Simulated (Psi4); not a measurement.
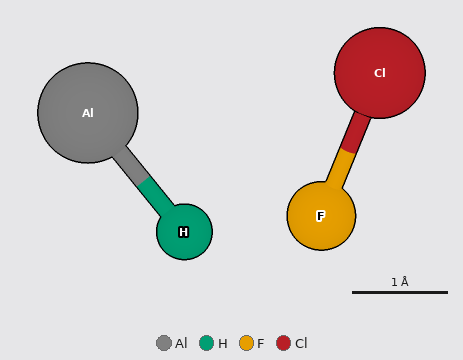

*The structure (ball-and-stick view, seen at a tilt). Sticks mark near contacts.*

Interaction calculation of AlHClF (part 1 of 2)

The run: interaction calculation of AlHClF, SMILES [AlH].FCl. Method and program: CCSD(T)/def2-SVP, RHF (Psi4 1.11).

## Input file (input.dat)
```
memory 1.6 GB

molecule dimer {
  0 1
  Al     0.000000     0.000000    -0.806740
  H      0.000000     0.000000     0.806740
  --
  0 1
  F      1.025510    -1.875330     1.671250
  Cl     2.486010    -1.637950     0.870890
  symmetry c1
  no_reorient
  no_com
}

set reference rhf
set freeze_core true
set cc_type df
set scf_type df

e, wfn = energy('ccsd(t)/def2-SVP', bsse_type='cp', return_wfn=True)
```

Run on 1 thread of AMD EPYC (Zen 3), 24 GiB of memory available, shared host.

Run as:
```bash
psi4 -n 1 input.dat output.dat
```

## Output
```
Psi4 1.11 release

  //>>>>>>>>>>>>>>>>>>>>>>>>>>>>>>>>>>>//
  //   ManyBody Setup: N-Body Levels 2 //
  //<<<<<<<<<<<<<<<<<<<<<<<<<<<<<<<<<<<//

    Model chemistry "(auto)" (§A):          3
        Number of 1-body computations:      2 (nocp: 0, cp: 2, vmfc_compute: 0)
        Number of 2-body computations:      1 (nocp: 0, cp: 1, vmfc_compute: 0)

    -----------------------------------------------------------------------
                               Psi4 1.11 release

    h
    h
    h

    -----------------------------------------------------------------------

    Memory:     1.5 GiB
    Threads:    1
                ecpint, einsums, f̶o̶r̶t̶e̶, gauxc, gcp, g̶d̶m̶a̶, geometric, g̶p̶u̶_̶d̶f̶c̶c̶,
                i̶n̶t̶e̶g̶r̶a̶t̶o̶r̶x̶x̶, i̶p̶i̶, libefp, m̶d̶i̶, m̶p̶2̶d̶, m̶r̶c̶c̶, ooo,
                o̶p̶e̶n̶f̶e̶r̶m̶i̶o̶n̶p̶s̶i̶4̶, pcmsolver, p̶s̶i̶4̶f̶o̶c̶k̶c̶i̶, p̶s̶i̶x̶a̶s̶,
                p̶y̶e̶i̶n̶s̶u̶m̶s̶, r̶e̶s̶p̶, s̶i̶m̶i̶n̶t̶, s̶n̶s̶m̶p̶2̶,
                v̶2̶r̶d̶m̶_̶c̶a̶s̶s̶c̶f̶

    For method 'CCSD(T)', SCF Algorithm Type (re)set to DISK_DF.

   => Loading Basis Set <=

    Name: DEF2-SVP
    Role: ORBITAL
    Keyword: BASIS

         ---------------------------------------------------------
                                   SCF
                              RHF Reference
                        1 Threads,   1525 MiB Core
         ---------------------------------------------------------

  ==> Geometry <==

    Molecular point group: c1
    Full point group: C1

    Geometry (in Bohr), charge = 0, multiplicity = 1:

       Center              X                  Y                   Z               Mass
    ------------   -----------------  -----------------  -----------------  -----------------
      Gh(AL)          0.000000000000     0.000000000000    -1.524517654452    26.981538530000
      Gh(H)           0.000000000000     0.000000000000     1.524517654452     1.007825032230
         F            1.937933038918    -3.543860094855     3.158204787171    18.998403162730
         CL           4.697878045149    -3.095276907194     1.645743585400    34.968852682000

  Running in c1 symmetry.

  Rotational constants: A =      0.36370  B =      0.03712  C =      0.03450 [cm^-1]
  Rotational constants: A =  10903.40386  B =   1112.86587  C =   1034.36919 [MHz]
  Nuclear repulsion =   48.128291764052321

  Charge       = 0
  Multiplicity = 1
  Electrons    = 26
  Nalpha       = 13
  Nbeta        = 13

  ==> Algorithm <==

  SCF Algorithm Type is DISK_DF.
  DIIS enabled.
  MOM disabled.
  Fractional occupation disabled.
  Guess Type is SAD.
  Energy threshold   = 1.00e-08
  Density threshold  = 1.00e-08
  Integral threshold = 1.00e-12

  ==> Primary Basis <==

  Basis Set: DEF2-SVP
    Blend: DEF2-SVP
    Number of shells: 25
    Number of basis functions: 55
    Number of Cartesian functions: 58
    Spherical Harmonics?: true
    Max angular momentum: 2

   => Loading Basis Set <=

    Name: (DEF2-SVP AUX)
    Role: JKFIT
    Keyword: DF_BASIS_SCF

  ==> Integral Setup <==

  ==> DiskDFJK: Density-Fitted J/K Matrices <==

    J tasked:                  Yes
    K tasked:                  Yes
    wK tasked:                  No
    Integrals threads:           1
    Memory [MiB]:             1144
    Algorithm:                Core
    Integral Cache:           SAVE
    Schwarz Cutoff:          1E-12
    Fitting Condition:       1E-10

   => Auxiliary Basis Set <=

  Basis Set: (DEF2-SVP AUX)
    Blend: DEF2-UNIVERSAL-JKFIT
    Number of shells: 107
    Number of basis functions: 351
    Number of Cartesian functions: 423
    Spherical Harmonics?: true
    Max angular momentum: 4

  Minimum eigenvalue in the overlap matrix is 4.4011184848E-02.
  Reciprocal condition number of the overlap matrix is 1.3341805607E-02.
    Using symmetric orthogonalization.

  ==> Pre-Iterations <==

  SCF Guess: Superposition of Atomic Densities via on-the-fly atomic UHF (no occupation information).

   -------------------------
    Irrep   Nso     Nmo
   -------------------------
     A         55      55
   -------------------------
    Total      55      55
   -------------------------

  ==> Iterations <==

                           Total Energy        Delta E     RMS |[F,P]|

   @DF-RHF iter SAD:  -558.18164938415657   -5.58182e+02   0.00000e+00
   @DF-RHF iter   1:  -558.58438782810651   -4.02738e-01   4.09950e-03 DIIS/ADIIS
   @DF-RHF iter   2:  -558.60257584244721   -1.81880e-02   1.76655e-03 DIIS/ADIIS
   @DF-RHF iter   3:  -558.60541799675559   -2.84215e-03   4.85042e-04 DIIS/ADIIS
   @DF-RHF iter   4:  -558.60571693176666   -2.98935e-04   1.42123e-04 DIIS/ADIIS
   @DF-RHF iter   5:  -558.60574829749066   -3.13657e-05   2.14369e-05 DIIS
   @DF-RHF iter   6:  -558.60574952877539   -1.23128e-06   6.81407e-06 DIIS
   @DF-RHF iter   7:  -558.60574967854961   -1.49774e-07   1.46715e-06 DIIS
   @DF-RHF iter   8:  -558.60574968610399   -7.55438e-09   2.17484e-07 DIIS
   @DF-RHF iter   9:  -558.60574968632409   -2.20098e-10   7.68348e-08 DIIS
   @DF-RHF iter  10:  -558.60574968636752   -4.34284e-11   4.39515e-08 DIIS
   @DF-RHF iter  11:  -558.60574968639230   -2.47837e-11   9.13303e-09 DIIS
  Energy and wave function converged.

  ==> Post-Iterations <==

    Orbital Energies [Eh]
    ---------------------

    Doubly Occupied:

       1A   -104.901643     2A    -26.344714     3A    -10.657934
       4A     -8.133561     5A     -8.127529     6A     -8.127527
       7A     -1.592189     8A     -1.103937     9A     -0.711488
      10A     -0.710904    11A     -0.677330    12A     -0.499974
      13A     -0.499508

    Virtual:

      14A      0.052951    15A      0.081421    16A      0.170978
      17A      0.174942    18A      0.202557    19A      0.330110
      20A      0.391597    21A      0.647931    22A      0.824708
      23A      0.833512    24A      0.849769    25A      0.935218
      26A      0.936953    27A      0.949237    28A      0.970273
      29A      0.976014    30A      1.008476    31A      1.037584
      32A      1.044215    33A      1.049952    34A      1.096080
      35A      1.159604    36A      1.194913    37A      1.290928
      38A      1.513155    39A      1.532550    40A      1.558858
      41A      1.831801    42A      1.958261    43A      2.163388
      44A      2.216692    45A      2.660869    46A      3.428015
      47A      3.433041    48A      3.446664    49A      3.448239
      50A      3.591221    51A      3.716009    52A     11.124081
      53A     11.140102    54A     11.315841    55A     88.192785

    Final Occupation by Irrep:
              A
    DOCC [    13 ]
    NA   [    13 ]
    NB   [    13 ]

  @DF-RHF Final Energy:  -558.60574968639230

   => Energetics <=

    Nuclear Repulsion Energy =             48.1282917640523209
    One-Electron Energy =                -869.2916086064494721
    Two-Electron Energy =                 262.5575671560049500
    Total Energy =                       -558.6057496863923006

Computation Completed

Properties will be evaluated at   0.000000,   0.000000,   0.000000 [a0]

Properties computed using the SCF density matrix

 Multipole Moments:

 ------------------------------------------------------------------------------------
     Multipole            Electronic (a.u.)      Nuclear  (a.u.)        Total (a.u.)
 ------------------------------------------------------------------------------------

 L = 1.  Multiply by 2.5417464519 to convert [e a0] to [Debye]
 Dipole X            :        -96.7156374           97.3053241            0.5896867
 Dipole Y            :         84.5756240          -84.5144483            0.0611757
 Dipole Z            :        -56.6798687           56.4014840           -0.2783847
 Magnitude           :                                                    0.6549587

 ------------------------------------------------------------------------------------

	total time  =          1 seconds =       0.02 minutes
  Constructing Basis Sets for FNOCC...

   => Loading Basis Set <=

    Name: (DEF2-SVP AUX)
    Role: RIFIT
    Keyword: DF_BASIS_CC

        *******************************************************
        *                                                     *
        *                       DF-CCSD                       *
        *                 Density-fitted CCSD                 *
        *                                                     *
        *                                                     *
        *******************************************************

  ==> 3-index integrals <==

 => Primary Basis Set <=

  Basis Set: DEF2-SVP
    Blend: DEF2-SVP
    Number of shells: 25
    Number of basis functions: 55
    Number of Cartesian functions: 58
    Spherical Harmonics?: true
    Max angular momentum: 2

 => Auxiliary Basis Set <=

  Basis Set: (DEF2-SVP AUX)
    Blend: DEF2-SVP-RI
    Number of shells: 62
    Number of basis functions: 186
    Number of Cartesian functions: 216
    Spherical Harmonics?: true
    Max angular momentum: 3

  DFTensor Memory: Qso construction needs 0.009 GiB; user supplied 1.416 GiB.
    Number of auxiliary functions:         186

  ==> Memory <==

        Total memory available:              1.490 [GiB]
        CCSD memory requirements:            0.015 [GiB]
            3-index integrals:               0.005 [GiB]
            CCSD intermediates:              0.010 [GiB]
        (T) algorithm:                       0.001 [GiB] (low-memory)

  ==> Input parameters <==

        Freeze core orbitals?                 yes
        Use frozen natural orbitals?           no
        r_convergence:                  1.000e-07
        e_convergence:                  1.000e-06
        Number of DIIS vectors:                 8
        Number of frozen core orbitals:         6
        Number of active occupied orbitals:     7
        Number of active virtual orbitals:     42
        Number of frozen virtual orbitals:      0

  Begin singles and doubles coupled cluster iterations

   Iter  DIIS          Energy       d(Energy)          |d(T)|     time
      0   0 1   -0.3290622055   -0.3290622055    0.2650984501        0
      1   1 1   -0.3355633693   -0.0065011638    0.0528757161        0
      2   2 1   -0.3444224848   -0.0088591154    0.0207844456        0
      3   3 1   -0.3464137636   -0.0019912789    0.0084430718        0
      4   4 1   -0.3462853724    0.0001283913    0.0020329067        0
      5   5 1   -0.3463388665   -0.0000534941    0.0008648173        1
      6   6 1   -0.3463295954    0.0000092710    0.0003062984        0
      7   7 1   -0.3463233284    0.0000062670    0.0001140194        0
      8   8 1   -0.3463246033   -0.0000012749    0.0000495178        0
      9   8 2   -0.3463255166   -0.0000009133    0.0000232193        0
     10   8 3   -0.3463249356    0.0000005810    0.0000124705        0
     11   8 4   -0.3463251158   -0.0000001801    0.0000076257        0
     12   8 5   -0.3463250660    0.0000000497    0.0000038850        0
     13   8 6   -0.3463251814   -0.0000001154    0.0000016220        0
     14   8 7   -0.3463252060   -0.0000000246    0.0000005050        0
     15   8 8   -0.3463252127   -0.0000000067    0.0000001736        0
     16   8 1   -0.3463252143   -0.0000000016    0.0000000728        1

  CCSD iterations converged!

        T1 diagnostic:                        0.011080308394
        D1 diagnostic:                        0.034609213834

        OS MP2 correlation energy:           -0.243127901789
        SS MP2 correlation energy:           -0.085934303729
        MP2 correlation energy:              -0.329062205518
      * MP2 total energy:                  -558.934811891910

        OS CCSD correlation energy:          -0.269775285710
        SS CCSD correlation energy:          -0.076549928543
        CCSD correlation energy:             -0.346325214252
      * CCSD total energy:                 -558.952074900645

  Total time for CCSD iterations:       1.17 s (user)
                                        0.22 s (system)
                                           2 s (total)

  Time per iteration:                   0.07 s (user)
                                        0.01 s (system)
                                        0.12 s (total)

	total time  =          2 seconds =       0.03 minutes

        *******************************************************
        *                                                     *
        *                      CCSD(T)                        *
        *                                                     *
        *******************************************************

        Using low-memory algorithm.

        num_threads:                      1
        available memory:        1525.88 mb
        memory requirements:        1.44 mb

        Number of abc combinations: 13244

        Computing (T) correction...

        % complete  total time
              10.0         0 s
              20.0         0 s
              30.0         0 s
              40.0         0 s
              50.0         0 s
              60.0         0 s
              70.0         0 s
              80.0         0 s
              90.0         0 s

        (T) energy                            -0.006997900125

        CCSD(T) correlation energy            -0.353323114377
      * CCSD(T) total energy                -558.959072800769

	total time  =          0 seconds =       0.00 minutes

	total time  =          0 seconds =       0.00 minutes

    Psi4 run time: 0:00:03.31

    -----------------------------------------------------------------------
                               Psi4 1.11 release

    h
    h
    h

    -----------------------------------------------------------------------

    Memory:     1.5 GiB
    Threads:    1
                ecpint, einsums, f̶o̶r̶t̶e̶, gauxc, gcp, g̶d̶m̶a̶, geometric, g̶p̶u̶_̶d̶f̶c̶c̶,
                i̶n̶t̶e̶g̶r̶a̶t̶o̶r̶x̶x̶, i̶p̶i̶, libefp, m̶d̶i̶, m̶p̶2̶d̶, m̶r̶c̶c̶, ooo,
                o̶p̶e̶n̶f̶e̶r̶m̶i̶o̶n̶p̶s̶i̶4̶, pcmsolver, p̶s̶i̶4̶f̶o̶c̶k̶c̶i̶, p̶s̶i̶x̶a̶s̶,
                p̶y̶e̶i̶n̶s̶u̶m̶s̶, r̶e̶s̶p̶, s̶i̶m̶i̶n̶t̶, s̶n̶s̶m̶p̶2̶,
                v̶2̶r̶d̶m̶_̶c̶a̶s̶s̶c̶f̶

    For method 'CCSD(T)', SCF Algorithm Type (re)set to DISK_DF.

  ==> Geometry <==

    Molecular point group: c1
    Full point group: C1

    Geometry (in Bohr), charge = 0, multiplicity = 1:

       Center              X                  Y                   Z               Mass
    ------------   -----------------  -----------------  -----------------  -----------------
         AL           0.000000000000     0.000000000000    -1.524517654452    26.981538530000
         H            0.000000000000     0.000000000000     1.524517654452     1.007825032230
      Gh(F)           1.937933038918    -3.543860094855     3.158204787171    18.998403162730
      Gh(CL)          4.697878045149    -3.095276907194     1.645743585400    34.968852682000

  Running in c1 symmetry.
```

The Psi4 run behind this (4 atoms in its input) took 12 s of wall time on one thread of AMD EPYC 7B13 (Zen 3). The machine was shared with other jobs.
